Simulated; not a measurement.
# Calculations on GeH₃SF₃

**1. Relaxation**

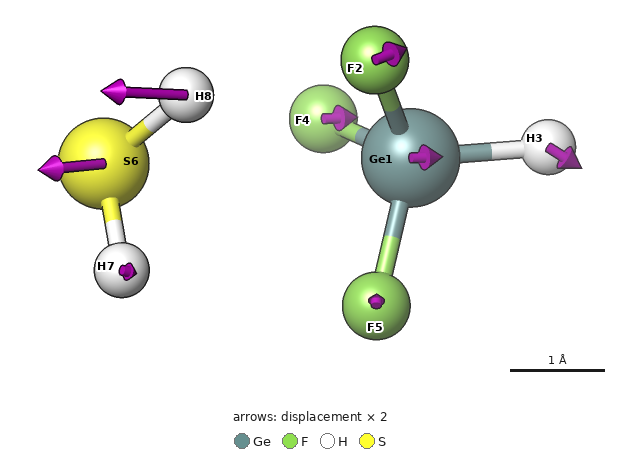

This is a relaxation of GeH₃SF₃. The starting structure is drawn; purple arrows show the displacements, magnified 2 times. The two geometries are superimposed by the best rigid fit.

A ball-and-stick model, seen from a free direction.

The run was meant to prepare an end point of a later path (reaction) calculation, from a guessed geometry; whether the relaxed structure still is that end point isn't judged here.

All numbers below come from an electronic-structure code, RHF/def2-SVP.

The input:
```yaml
crystal:
  periodic: [false, false, false]
  atoms:
    - { symbol: Ge, position_ang: [0.291853, 0.05923, -0.123712] }
    - { symbol: F, position_ang: [0.079845, -0.053127, 1.551329] }
    - { symbol: H, position_ang: [1.756642, -0.035319, -0.460146] }
    - { symbol: F, position_ang: [-0.330202, 1.53723, -0.660232] }
    - { symbol: F, position_ang: [-0.556484, -1.221065, -0.837129] }
    - { symbol: S, position_ang: [-2.969742, 0.133474, 1.029464] }
    - { symbol: H, position_ang: [-3.178012, -1.135711, 0.679432] }
    - { symbol: H, position_ang: [-2.007498, -0.157511, 1.958195] }
basis:
  gaussian: { orbitals: def2-SVP }
hamiltonian:
  xc: hf
relax:
  f_tol: 0.03
  max_steps: 50
output:
  orbitals: {}
```

Run as
```bash
dft run input.yaml --threads 2 --pin off --max-ram 3072MiB --backend cpu --events-out ev --progress --plain --runs-dir out
```

What happened in the run?

H8 moves most after the best rigid fit: 0.53 Å. Largest moves by element: H 0.53 Å, S 0.44 Å, F 0.24 Å, Ge 0.20 Å. Near-neighbour distances that change, for instance: Ge1–S6 3.460 → 4.078 Å, S6–H8 1.369 → 1.334 Å, Ge1–F2 1.692 → 1.697 Å. Among the angles between lasting bonds that change: F4–Ge1–F5 110.1° → 107.6°. The energy falls by 3.30 kcal/mol in 9 accepted moves (11 points after the start). The largest force component goes from 0.95 to 0.017 eV/Å. The line search rejected the trial steps at points 7, 8 of the run, counted from 0. The forces were under the threshold at step 6 (counted from 0), but the run went on from there. The run took 10 s on 2 threads of AMD EPYC 9R45 96-Core Processor (Zen 5), on a shared host, peak memory 0.26 GiB.

Limits of the set-up: Hartree-Fock leaves out electron correlation.

**2. Relaxation**

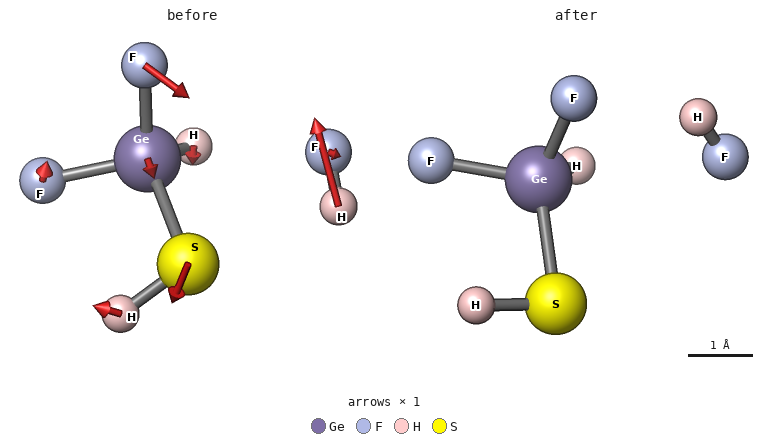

The structure of GeH3SF3 before (left) and after (right) a relaxation, at one scale. The red arrows give the displacements, at their true length.

The picture is a ball-and-stick view, seen at a tilt.

The run was meant to prepare an end point of a later path (reaction) calculation, from a guessed geometry; whether the relaxed structure still is that end point isn't judged here.

Level of theory: RHF/def2-SVP. (no spin polarisation; force threshold 0.03 eV/Å; at most 50 steps)

Describe what moved and what it gained.

Answer. The energy falls by 0.188 eV in 27 accepted moves (33 points after the start). The largest force component goes from 0.45 to 0.0067 eV/Å. The line search rejected the trial steps at points 2, 7, 9, 14, 18, 23 of the run, counted from 0. The largest move after the best rigid fit is that of an H atom, 1.46 Å. Largest moves by element: H 1.46 Å, F 0.89 Å, S 0.83 Å, Ge 0.35 Å. Among the contacts that change: Ge–S 2.235 → 2.188 Å, F–Ge 1.705 → 1.729 Å. Among the angles between lasting bonds that change: Ge–S–H 96.1° → 93.3°, F–Ge–S 104.2° → 106.8°, F–Ge–F 104.3° → 101.9°. Among other motions, groups turn about Ge–S by about 30°. The run took 27 s on 2 threads of AMD EPYC 9R45 96-Core Processor (Zen 5), with other jobs on the host, peak memory 0.25 GiB.

Limits of the set-up: the start holds two separate molecules, 2.6 Å apart at their closest, whose relative position is a soft coordinate and is computed without a dispersion correction; Hartree-Fock leaves out electron correlation.

**3. Path**

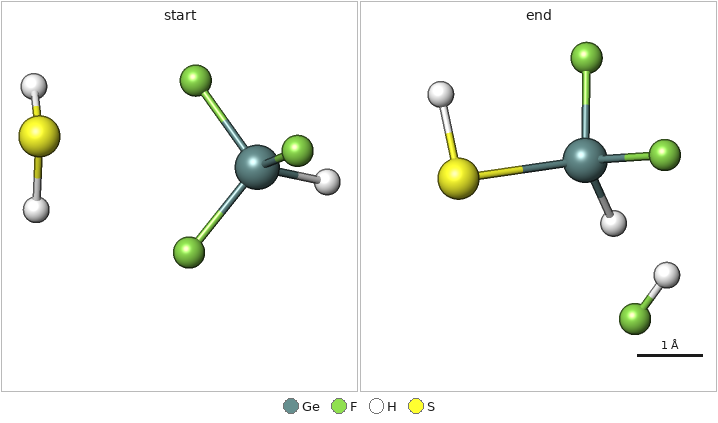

The two relaxed end points of a path for GeH3SF3, made up at the start of GeHF₃ and H₂S. Style: ball-and-stick. Shown at a tilt.

All numbers below come from RHF/def2-SVP.

Run with 9 movable images; climbing image; force threshold 0.05 eV/Å; iteration limit 60.

Start:
```xyz
8

Ge    0.4732    0.0783   -0.2063
F     0.2817    0.0399    1.4793
H     1.9082   -0.1237   -0.6057
F    -0.1319    1.5612   -0.7501
F    -0.5287   -1.1415   -0.8259
S    -3.3455    0.0326    1.2248
H    -3.0999   -1.1286    0.6140
H    -2.4706   -0.1909    2.2071
```

End:
```xyz
8

Ge   -0.5926   -0.4005   -0.1713
F    -0.0502    0.8185    2.5101
H     0.7795   -0.8972    0.2060
F    -0.6126    1.3187    0.0156
F    -0.8289   -0.5750   -1.8578
S    -2.3247   -1.3112    0.8064
H    -3.0471   -1.3307   -0.3183
H    -0.2370    1.5045    1.9464
```

Predict the minimum-energy path and its barrier.

Answer. The energy climbs by 1.95 eV to image 3 and then falls by 1.81 eV, so the end point sits at +0.14 eV. Breaking: Ge1–F2 (1.70 → 1.98 at the top → 3.00 Å), S6–H8 (1.33 → 1.51 at the top → 3.69 Å). Forming: F2–H8 (2.86 → 1.28 at the top → 0.91 Å), Ge1–S6 (4.08 → 2.41 at the top → 2.19 Å). The band converged in 26 iterations. The largest component of the band force went from 14 to 0.034 eV/Å. The climbing image converged on the top of the path. Its vibrational analysis gives one imaginary mode (1383i cm⁻¹), as a transition state must have.

Energies of the converged images:

| image | path (Å) | E (eV) |
| --- | --- | --- |
| 0 | 0.00 | 0.000 |
| 1 | 1.17 | 0.045 |
| 2 | 2.34 | 0.675 |
| 3 | 3.50 | 1.947 |
| 4 | 4.24 | 0.570 |
| 5 | 4.99 | 0.298 |
| 6 | 5.73 | 0.305 |
| 7 | 6.47 | 0.295 |
| 8 | 7.21 | 0.237 |
| 9 | 7.95 | 0.191 |
| 10 | 8.69 | 0.141 |

The geometry at the top of the path:

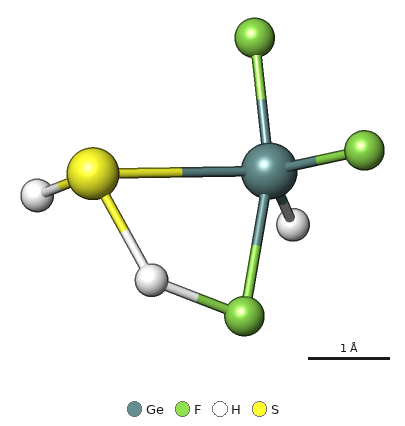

Limits of the set-up: the start holds two separate molecules, 2.9 Å apart at their closest, whose relative position is a soft coordinate and is computed without a dispersion correction; Hartree-Fock leaves out electron correlation.

The run took 3.1 min on 2 threads of AMD EPYC 9R45 96-Core Processor (Zen 5) (shared host), peak memory 0.26 GiB.
